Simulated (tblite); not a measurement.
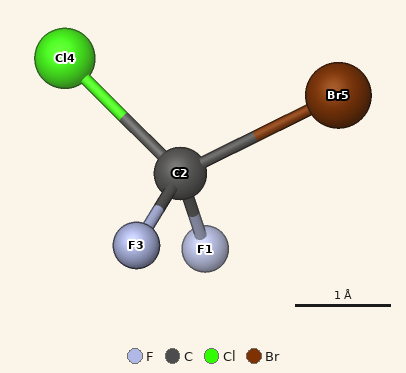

Figure 1. The structure (ball-and-stick view, seen at a tilt; atoms are numbered from 1 in the order of the input). Bond lengths as drawn: Br–C 1.95 Å, C–Cl 1.78 Å and C–F 1.33 Å.

# CBrClF2: frequency calculation

CBrClF2 (methane, bromochlorodifluoro-), SMILES FC(F)(Cl)Br, computed with GFN2-xTB harmonic vibrations, gas phase (tblite 0.8.0).

### The input
```
{"job": {"kind": "ir", "xc": "GFN2-xTB", "basis": "xTB"}, "charge": 0, "multiplicity": 1}
F     -0.266621    -0.974517    -0.958208
C     -0.063081    -0.085478     0.003552
F     -0.308741    -0.682210     1.161342
Cl    -1.152158     1.302439    -0.208693
Br     1.807846     0.445471    -0.032364
```

The first line tells a small driver script what to run in tblite; the rest is the geometry in Å.

Hardware: 1 CPU thread, shared host.

Launch command:
```bash
OMP_NUM_THREADS=1 python <driver script> task.json out
```

### What the program printed
```
mode    cm-1     km/mol
  1     184.9      0.83
  2     263.5      0.42
  3     283.4     36.45
  4     353.1      3.10
  5     394.5     24.41
  6     566.9     10.46
  7     690.7     83.08
  8    1030.6    223.15
  9    1086.4    208.12
ZPE 29.034  H(298)-E 45.569  G(298)-E -51.358 kJ/mol  S 325.09 J/(mol K)
```

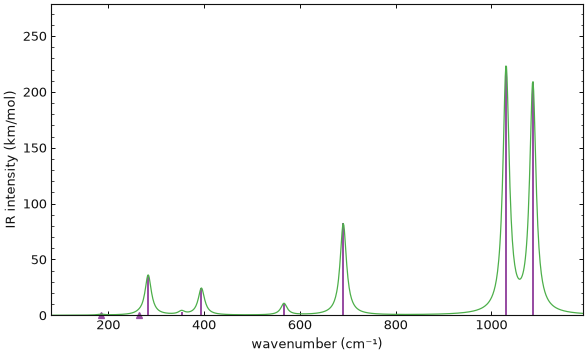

Figure 2. Harmonic infrared spectrum, unscaled: sticks (degenerate modes added up, dark ones marked on the axis) with a Lorentzian envelope of 16 cm⁻¹ full width, scaled to the tallest stick. 9 modes from 185 to 1086 cm⁻¹, none imaginary. The strongest line is at 1031 cm⁻¹ (223 km/mol). All modes, in cm⁻¹ (km/mol): 185 (0.8), 264 (0.4), 283 (36), 353 (3.1), 394 (24), 567 (10.5), 691 (83), 1031 (223), 1086 (208).

### Results in brief

| quantity | value |
| --- | --- |
| outcome | converged |
| total energy | −550.1926 eV |
| zero-point energy | 6.9390 kcal/mol |
| peak memory | 0.19 GiB |

Time and hardware: the GFN2-xTB harmonic vibrations run behind this (5 atoms in its input) needed 0.15 s (wall time) on one thread of Intel Xeon at 2.6 GHz. The machine was shared, so the time is rough.
